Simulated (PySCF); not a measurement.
# CH11NSi3: NMR shielding calculation

The run: NMR shielding calculation of CH11NSi3, SMILES [SiH3]C[SiH2]N[SiH3]. Method and program: GIAO PBE0/pcSseg-1 NMR shielding, non-relativistic, gas phase (PySCF 2.14.0).

The geometry comes from this level: GFN2-xTB. Figures and captions count atoms from 1; the log counts them from 0 in places.

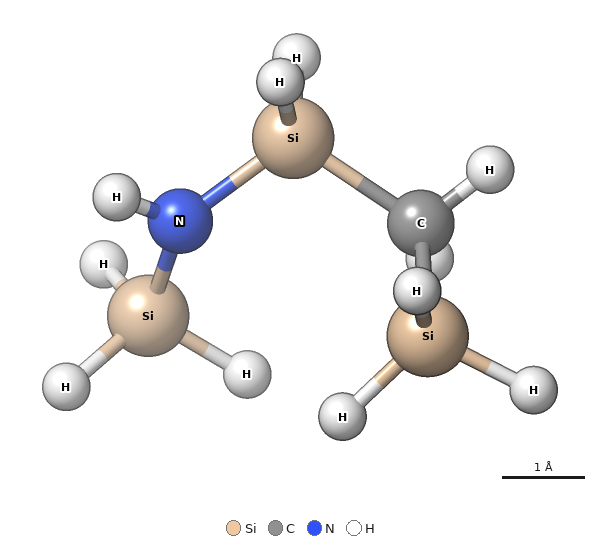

*The structure as given in the input (ball-and-stick view, seen at a tilt).*

Bond lengths as drawn: C–H 1.09 Å, C–Si 1.89 to 1.90 Å, H–N 1.01 Å, H–Si 1.46 to 1.47 Å and N–Si 1.73 Å.

The input
```
{"job": {"kind": "nmr", "xc": "PBE0", "basis": "pcSseg-1"}, "charge": 0, "multiplicity": 1}
Si    -2.158564     0.559137     0.604643
C     -1.139326    -0.116504    -0.845248
Si     0.230386    -1.340145    -0.379053
N      1.283783    -0.615708     0.793202
Si     2.159172     0.875514     0.730774
H     -3.226344     1.420950     0.077194
H     -2.781025    -0.544647     1.341998
H     -1.325105     1.349443     1.511218
H     -0.697583     0.720646    -1.385292
H     -1.807389    -0.609442    -1.551532
H      0.977050    -1.729587    -1.588254
H     -0.313742    -2.537651     0.270893
H      1.617158    -1.257035     1.493668
H      3.395874     0.748721    -0.053844
H      1.291449     1.876824     0.116919
H      2.486607     1.208428     2.118786
```

The first line tells a small driver script what to run in PySCF; the rest is the geometry in Å.

Hardware: 1 CPU thread, shared host.

Command:
```bash
OMP_NUM_THREADS=1 python <driver script> task.json out
```

Output
```
coarse grid: 13840 points
cycle   1  E = -967.3756886491  dE =  2.862e-02  |g| = 5.200e-01  |ddm| = 3.482e+00
cycle   2  E = -967.3220758708  dE =  5.361e-02  |g| = 7.008e-01  |ddm| = 1.016e+00
cycle   3  E = -967.4343095239  dE = -1.122e-01  |g| = 6.453e-02  |ddm| = 6.719e-01
cycle   4  E = -967.4350655455  dE = -7.560e-04  |g| = 2.891e-02  |ddm| = 7.937e-02
cycle   5  E = -967.4352650976  dE = -1.996e-04  |g| = 5.974e-03  |ddm| = 2.906e-02
cycle   6  E = -967.4352738506  dE = -8.753e-06  |g| = 7.534e-04  |ddm| = 6.891e-03
final grid: 117072 points
cycle   7  E = -967.4595557621  dE = -1.610e-05  |g| = 5.988e-03  |ddm| = 1.676e-02
cycle   8  E = -967.4595482328  dE =  7.529e-06  |g| = 8.229e-03  |ddm| = 1.203e-02
cycle   9  E = -967.4595640454  dE = -1.581e-05  |g| = 5.039e-04  |ddm| = 7.017e-03
cycle  10  E = -967.4595640821  dE = -3.669e-08  |g| = 2.329e-04  |ddm| = 5.656e-04
cycle  11  E = -967.4595640948  dE = -1.267e-08  |g| = 3.137e-05  |ddm| = 2.086e-04
cycle  12  E = -967.4595640950  dE = -2.221e-10  |g| = 7.163e-06  |ddm| = 4.361e-05
```

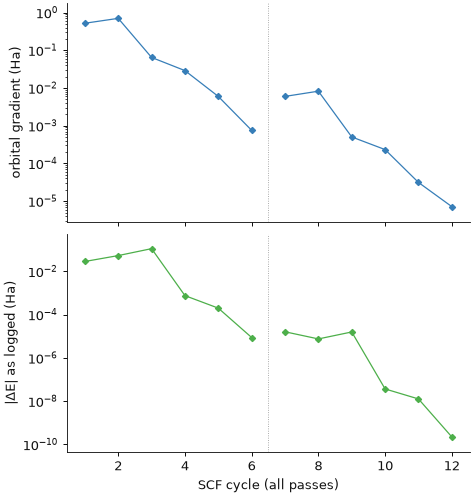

*Convergence of the self-consistent field: orbital gradient and size of the energy change against the SCF cycle. The dotted line marks the change from a coarse to the final integration grid.*

The first 6 cycles use a coarse grid, the final grid takes over at cycle 7, and the field converges after 12 cycles in all.

```
converged SCF energy = -967.4595640950

GIAO shielding tensors (ppm)
atom      isotropic    diamagn.    paramagn.     s11        s22        s33       span
  0 Si     425.226     879.990    -454.764    399.688    408.573    467.418     67.729
  1 C      196.929     259.239     -62.310    186.426    197.247    207.114     20.688
  2 Si     379.285     880.680    -501.395    333.538    379.724    424.593     91.055
  3 N      268.565     324.069     -55.504    245.932    254.252    305.512     59.580
  4 Si     408.780     879.896    -471.116    364.864    394.202    467.275    102.411
  5 H       27.603      28.705      -1.102     24.030     25.260     33.519      9.489
  6 H       27.795      29.320      -1.525     24.432     25.828     33.123      8.691
  7 H       27.630      30.121      -2.491     23.607     27.502     31.782      8.175
  8 H       31.274      34.001      -2.727     27.061     28.794     37.967     10.906
  9 H       32.157      31.098       1.060     26.755     28.884     40.833     14.078
 10 H       26.484      29.643      -3.159     22.220     25.050     32.180      9.960
 11 H       26.907      30.242      -3.335     23.519     25.278     31.925      8.405
 12 H       32.181      31.887       0.294     22.817     28.917     44.809     21.992
 13 H       26.935      28.745      -1.810     23.133     24.778     32.893      9.760
 14 H       27.141      31.162      -4.022     23.082     27.666     30.674      7.592
 15 H       27.008      29.034      -2.026     23.457     25.063     32.504      9.047
```

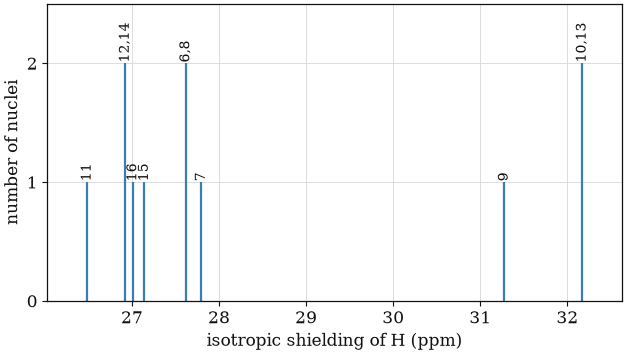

*Isotropic shieldings of the hydrogen nuclei in this fixed geometry, labelled by atom number; shielding grows to the right, so chemical shift grows to the left.*

The least shielded is H11 (26.5 ppm), the most shielded H13 (32.2 ppm).

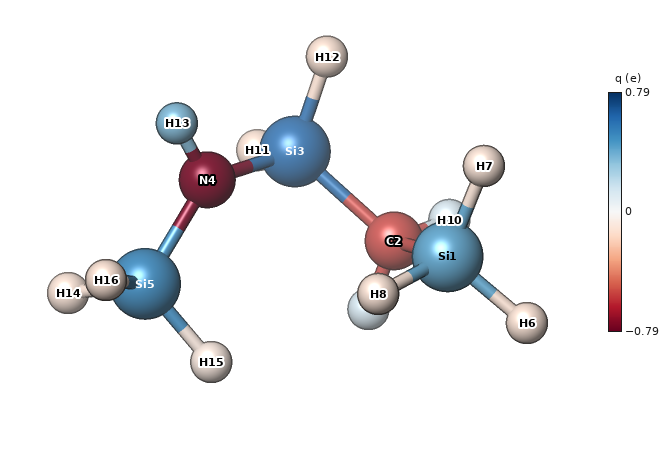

*ESP-fitted charges, as the colour of each atom (ball-and-stick view, seen at a tilt; atoms are numbered from 1 in the order of the input).*

By element: Si +0.41 to +0.62, C −0.53, N −0.75 and H −0.15 to +0.35 e.

Summary

```tsv
quantity	value
outcome	converged
total energy	−967.459564 hartree
HOMO	−7.34 eV
LUMO	0.28 eV
dipole moment	0.54 D
isotropic shielding, Si	379.3 to 425.2 ppm
isotropic shielding, C	196.9 ppm
isotropic shielding, N	268.6 ppm
isotropic shielding, H	26.5 to 32.2 ppm
wall time	27 s
peak memory	0.74 GiB
```

Hardware: one thread of Intel Xeon Platinum 8259CL. The machine was shared with other jobs.
